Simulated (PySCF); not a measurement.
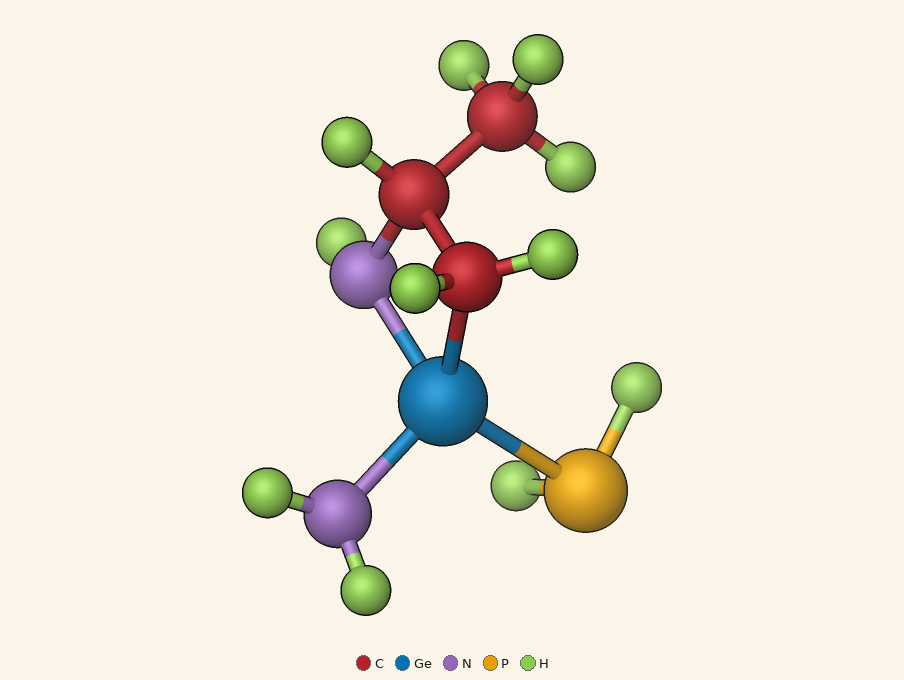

Computed geometry: GFN2-xTB optimisation. No frequency run is at hand to confirm it as a minimum. Level of theory: CAM-B3LYP/def2-SVPD, gas phase (PySCF 2.14.0). Excitations: vertical, linear response.

Question: Estimate the brightest of the 8 lowest singlets.

Answer: 6.65 eV.

Question: What is the HOMO–LUMO gap?

Answer: 8.47 eV.

Question: What is the dipole moment?

Answer: 0.90 D.

Question: Give the mean static polarisability at this level.

Answer: 110.1 bohr³.

The geometry is semi-empirical. Around Ge, P such bond lengths and angles can be off by a tenth of an ångström or more and by several degrees, and values that hang on the shape move with them.

The TDDFT CAM-B3LYP/def2-SVPD run behind this (18 atoms in its input) took 2.4 min on one thread of Arm Neoverse N1, with a peak memory of 1.2 GiB. The host was shared, so the time is rough.
